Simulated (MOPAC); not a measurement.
**Run report: C2H3F3S, geometry relaxation (part 1 of 2)**

C2H3F3S, computed with PM7-, closed shell (MOPAC 23.2.5).

The atoms were displaced at random from an optimised geometry.

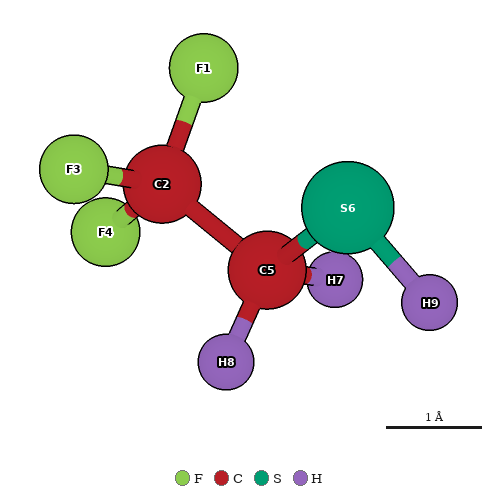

Fig. 1: The starting structure (ball-and-stick view, seen at a tilt; atoms are numbered from 1 in the order of the input).

Results in brief

| quantity | value |
| --- | --- |
| outcome | converged |
| total energy | −68.383186 hartree |
| dispersion energy | 0.000000 hartree |
| heat of formation | −161.92 kcal/mol |
| basis functions | 32 |
| largest force | 0.000 eV/Å |
| HOMO | −9.46 eV |
| LUMO | −0.96 eV |
| dipole moment | 3.69 D |
| hardware | 1 thread of Arm Neoverse N1, 98 GiB of memory available, shared host |
| peak memory | 0.092 GiB |

Notes

MOPAC's energies along a path are heats of formation.

Input (c2h3f3s.mop)
```
PM7- PRECISE MULLIK EF GNORM=0.02 DISP CYCLES=300 AUX(PRECISION=9) THREADS=1
optimise of C2H3F3S

F      0.200204    -1.842027     0.559542
C      0.580496    -0.856056    -0.265662
F      1.840672    -0.560639     0.029875
F      0.563306    -1.358049    -1.499975
C     -0.313674     0.343136    -0.183154
S     -0.331311     1.051231     1.487238
H     -1.326017     0.026084    -0.463738
H      0.048564     1.078352    -0.893684
H     -1.164086     2.042779     1.211908
```

Launch command:
```bash
mopac c2h3f3s.mop
```

Log
```
MOPAC v23.2.5
PM7- CALCULATION RESULTS

 *  PM7        - The PM7 Hamiltonian to be used
 *  PRECISE    - TIGHTER CRITERIA TO BE USED
 *  EF         - USE EF ROUTINE FOR MINIMUM SEARCH
 *  THREADS=1  - MULTI-THREADING NOT USED
 *  CYCLES=    - DO A MAXIMUM OF 300 STEPS
 *  GNORM      - EXIT WHEN GRADIENT NORM DROPS BELOW 0.020
 *  AUX        - OUTPUT AUXILIARY INFORMATION
 *  DISP       - PRINT DISPERSION AND HYDROGEN BOND ENERGIES
 *  MULLIK     - THE MULLIKEN ANALYSIS TO BE PERFORMED
PM7- PRECISE MULLIK EF GNORM=0.02 DISP CYCLES=300 AUX(PRECISION=9) THREADS=1
 optimise of C2H3F3S

   ATOM   CHEMICAL          X               Y               Z
  NUMBER   SYMBOL      (ANGSTROMS)     (ANGSTROMS)     (ANGSTROMS)

     1       F          0.20020400  *  -1.84202700  *   0.55954200  *
     2       C          0.58049600  *  -0.85605600  *  -0.26566200  *
     3       F          1.84067200  *  -0.56063900  *   0.02987500  *
     4       F          0.56330600  *  -1.35804900  *  -1.49997500  *
     5       C         -0.31367400  *   0.34313600  *  -0.18315400  *
     6       S         -0.33131100  *   1.05123100  *   1.48723800  *
     7       H         -1.32601700  *   0.02608400  *  -0.46373800  *
     8       H          0.04856400  *   1.07835200  *  -0.89368400  *
     9       H         -1.16408600  *   2.04277900  *   1.21190800  *

          CARTESIAN COORDINATES

    NO.       ATOM           X           Y           Z

     1         F          0.2002     -1.8420      0.5595
     2         C          0.5805     -0.8561     -0.2657
     3         F          1.8407     -0.5606      0.0299
     4         F          0.5633     -1.3580     -1.5000
     5         C         -0.3137      0.3431     -0.1832
     6         S         -0.3313      1.0512      1.4872
     7         H         -1.3260      0.0261     -0.4637
     8         H          0.0486      1.0784     -0.8937
     9         H         -1.1641      2.0428      1.2119

           Empirical Formula: C2 H3 F3 S  =     9 atoms

      MOLECULAR POINT GROUP   :   Cs

      RHF CALCULATION, NO. OF DOUBLY OCCUPIED LEVELS = 19

          Geometry optimization using EF

          DIAGONAL MATRIX USED AS START HESSIAN
```

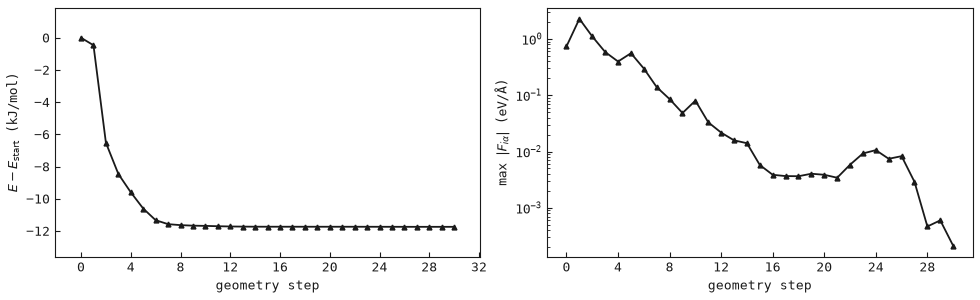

Fig. 2: Progress of the relaxation, step by step (steps are counted from 0).

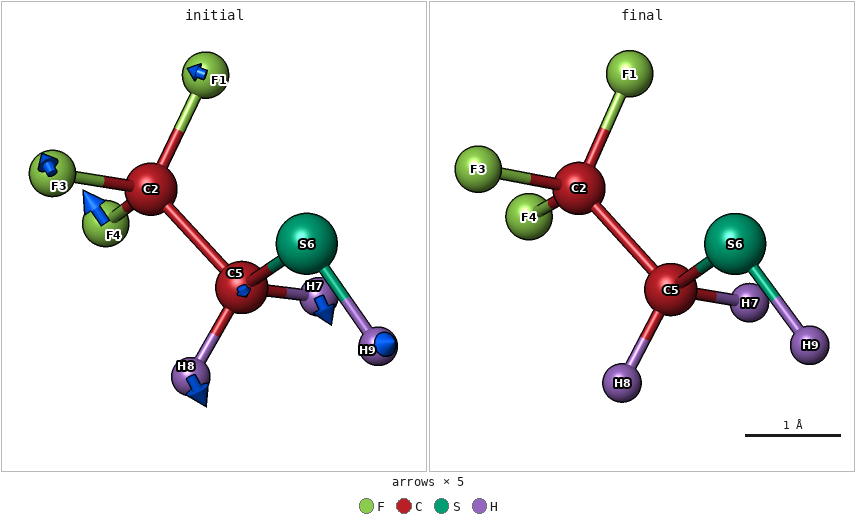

Fig. 3: Before (left) and after (right) the relaxation, at one scale (ball-and-stick view, seen at a tilt). The blue arrows give the displacements, magnified 5 times. F4 moves most after the best rigid fit: 0.088 Å. Largest moves by element: F 0.088 Å, H 0.076 Å, C 0.028 Å, S 0.011 Å. Distances before and after: C5–H8 1.085 → 1.112 Å, C5–S6 1.814 → 1.838 Å, C2–C5 1.498 → 1.521 Å, S6–H9 1.324 → 1.340 Å. Among the angles that change: H7–C5–H8 109.7° → 106.1°, F3–C2–F4 107.6° → 104.1°, F3–C2–C5 112.1° → 115.0°. After 30 geometry steps the energy has fallen by 11.7 kJ/mol. The largest force component goes from 0.74 to 0.00021 eV/Å. (Atoms are counted from 1 in the order of the input.)

```
 CYCLE:     1 TIME:   0.008 TIME LEFT:  2.00D  GRAD.:    45.630 HEAT: -159.1179
 CYCLE:     2 TIME:   0.008 TIME LEFT:  2.00D  GRAD.:    88.856 HEAT: -159.2291
 CYCLE:     3 TIME:   0.008 TIME LEFT:  2.00D  GRAD.:    45.011 HEAT: -160.6768
 CYCLE:     4 TIME:   0.008 TIME LEFT:  2.00D  GRAD.:    26.530 HEAT: -161.1394
 CYCLE:     5 TIME:   0.008 TIME LEFT:  2.00D  GRAD.:    22.889 HEAT: -161.4117
 CYCLE:     6 TIME:   0.008 TIME LEFT:  2.00D  GRAD.:    20.422 HEAT: -161.6530
 CYCLE:     7 TIME:   0.008 TIME LEFT:  2.00D  GRAD.:    13.049 HEAT: -161.8257
 CYCLE:     8 TIME:   0.000 TIME LEFT:  2.00D  GRAD.:     5.867 HEAT: -161.8846
 CYCLE:     9 TIME:   0.008 TIME LEFT:  2.00D  GRAD.:     4.397 HEAT: -161.8990
 CYCLE:    10 TIME:   0.000 TIME LEFT:  2.00D  GRAD.:     2.036 HEAT: -161.9068
 CYCLE:    11 TIME:   0.008 TIME LEFT:  2.00D  GRAD.:     2.740 HEAT: -161.9102
 CYCLE:    12 TIME:   0.000 TIME LEFT:  2.00D  GRAD.:     1.546 HEAT: -161.9153
 CYCLE:    13 TIME:   0.008 TIME LEFT:  2.00D  GRAD.:     1.157 HEAT: -161.9191
 CYCLE:    14 TIME:   0.000 TIME LEFT:  2.00D  GRAD.:     0.861 HEAT: -161.9209
 CYCLE:    15 TIME:   0.008 TIME LEFT:  2.00D  GRAD.:     0.507 HEAT: -161.9223
 CYCLE:    16 TIME:   0.000 TIME LEFT:  2.00D  GRAD.:     0.300 HEAT: -161.9226
 CYCLE:    17 TIME:   0.008 TIME LEFT:  2.00D  GRAD.:     0.187 HEAT: -161.9227
 CYCLE:    18 TIME:   0.000 TIME LEFT:  2.00D  GRAD.:     0.198 HEAT: -161.9227
 CYCLE:    19 TIME:   0.008 TIME LEFT:  2.00D  GRAD.:     0.213 HEAT: -161.9229
 CYCLE:    20 TIME:   0.000 TIME LEFT:  2.00D  GRAD.:     0.164 HEAT: -161.9229
 CYCLE:    21 TIME:   0.008 TIME LEFT:  2.00D  GRAD.:     0.147 HEAT: -161.9230
 CYCLE:    22 TIME:   0.000 TIME LEFT:  2.00D  GRAD.:     0.185 HEAT: -161.9230
 CYCLE:    23 TIME:   0.008 TIME LEFT:  2.00D  GRAD.:     0.273 HEAT: -161.9231
 CYCLE:    24 TIME:   0.000 TIME LEFT:  2.00D  GRAD.:     0.386 HEAT: -161.9233
 CYCLE:    25 TIME:   0.008 TIME LEFT:  2.00D  GRAD.:     0.413 HEAT: -161.9236
 CYCLE:    26 TIME:   0.008 TIME LEFT:  2.00D  GRAD.:     0.294 HEAT: -161.9239
 CYCLE:    27 TIME:   0.000 TIME LEFT:  2.00D  GRAD.:     0.368 HEAT: -161.9241
 CYCLE:    28 TIME:   0.008 TIME LEFT:  2.00D  GRAD.:     0.145 HEAT: -161.9242
 CYCLE:    29 TIME:   0.000 TIME LEFT:  2.00D  GRAD.:     0.027 HEAT: -161.9243
 CYCLE:    30 TIME:   0.008 TIME LEFT:  2.00D  GRAD.:     0.030 HEAT: -161.9243
 CYCLE:    31 TIME:   0.000 TIME LEFT:  2.00D  GRAD.:     0.012 HEAT: -161.9243

     GRADIENT =  0.01164 IS LESS THAN CUTOFF =  0.02000

 -------------------------------------------------------------------------------
 PM7- PRECISE MULLIK EF GNORM=0.02 DISP CYCLES=300 AUX(PRECISION=9) THREADS=1
 optimise of C2H3F3S

     GEOMETRY OPTIMISED USING EIGENVECTOR FOLLOWING (EF).
     SCF FIELD WAS ACHIEVED

                              PM7- CALCULATION

          FINAL HEAT OF FORMATION =       -161.92427 KCAL/MOL =    -677.49113 KJ/MOL

          TOTAL ENERGY            =     -42911.09712 KCAL/MOL = ELECTRONIC ENERGY + CORE-CORE REPULSION
          ENERGY OF ATOMS         =      42749.17286 KCAL/MOL
                              SUM =       -161.92427 KCAL/MOL
          DISPERSION ENERGY       =          0.00000 KCAL/MOL
                              SUM =       -161.92427 KCAL/MOL = FINAL HEAT OF FORMATION

          TOTAL ENERGY            =      -1860.80129 EV
          ELECTRONIC ENERGY       =      -5392.21298 EV
          CORE-CORE REPULSION     =       3531.41169 EV
          COSMO AREA              =        122.31 SQUARE ANGSTROMS
          COSMO VOLUME            =        111.75 CUBIC ANGSTROMS

          GRADIENT NORM           =          0.01164          =       0.00388 PER ATOM
          IONIZATION POTENTIAL    =          9.463206 EV
          HOMO LUMO ENERGIES (EV) =         -9.463 -0.957
          NO. OF FILLED LEVELS    =         19
          MOLECULAR WEIGHT        =        116.1009         POINT GROUP:  Cs

          MOLECULAR DIMENSIONS (Angstroms)

            Atom       Atom       Distance
            H     9    F     4     4.79679
            H     7    F     3     3.02816
            H     8    F     1     2.97867

          SCF CALCULATIONS        =         36

          WALL-CLOCK TIME         =      0.164 SECONDS
          COMPUTATION TIME        =      0.160 SECONDS

   ATOM   CHEMICAL          X               Y               Z
  NUMBER   SYMBOL      (ANGSTROMS)     (ANGSTROMS)     (ANGSTROMS)

     1       F          0.22618338  *  -1.85103343  *   0.53791948  *
     2       C          0.56904506  *  -0.84511885  *  -0.26420110  *
     3       F          1.84751925  *  -0.60220944  *   0.01741135  *
     4       F          0.60247663  *  -1.39570426  *  -1.48108458  *
     5       C         -0.34449931  *   0.36880230  *  -0.19722538  *
     6       S         -0.33713567  *   1.06694444  *   1.50286534  *
     7       H         -1.37963396  *   0.08883917  *  -0.49030163  *
     8       H         -0.01579352  *   1.13929320  *  -0.92798439  *
     9       H         -1.17990315  *   2.08717063  *   1.29414131  *

                             CARTESIAN COORDINATES

   1    F        0.226183383    -1.851033435     0.537919483
   2    C        0.569045060    -0.845118849    -0.264201101
   3    F        1.847519254    -0.602209435     0.017411348
   4    F        0.602476631    -1.395704261    -1.481084579
   5    C       -0.344499313     0.368802296    -0.197225382
   6    S       -0.337135671     1.066944442     1.502865338
   7    H       -1.379633959     0.088839165    -0.490301626
   8    H       -0.015793516     1.139293197    -0.927984388
   9    H       -1.179903154     2.087170634     1.294141314

           Empirical Formula: C2 H3 F3 S  =     9 atoms

      MOLECULAR POINT GROUP   :   Cs

                  EIGENVALUES
 -42.02318 -41.57589 -41.55008 -29.10052 -25.26321 -21.97629 -19.30854 -19.24723
 -18.30226 -16.67434 -16.67116 -16.35720 -15.68152 -15.51764 -14.97375 -14.88265
 -13.73807 -11.73951  -9.46321  -0.95672  -0.49658  -0.11932   0.01496   0.07575
   0.86277   1.40591   2.27961   2.40222   2.65940   2.88256   4.11094   4.81610

              NET ATOMIC CHARGES AND DIPOLE CONTRIBUTIONS

  ATOM NO.   TYPE          CHARGE      No. of ELECS.   s-Pop       p-Pop       d-Pop
    1          F          -0.190567        7.1906     1.96828     5.22229
    2          C           0.554580        3.4454     1.14925     2.29617
    3          F          -0.190545        7.1905     1.96828     5.22227
    4          F          -0.207375        7.2074     1.96862     5.23876
    5          C          -0.424436        4.4244     1.09063     3.33381
    6          S          -0.083755        6.0838     1.89025     4.07137     0.12213
    7          H           0.194289        0.8057     0.80571
    8          H           0.194210        0.8058     0.80579
    9          H           0.153599        0.8464     0.84640
 DIPOLE           X         Y         Z       TOTAL
 POINT-CHG.    -2.317     2.889    -0.308     3.716
 HYBRID        -0.042    -0.213    -0.653     0.688
 SUM           -2.359     2.676    -0.961     3.695

          ATOMIC ORBITAL ELECTRON POPULATIONS
```
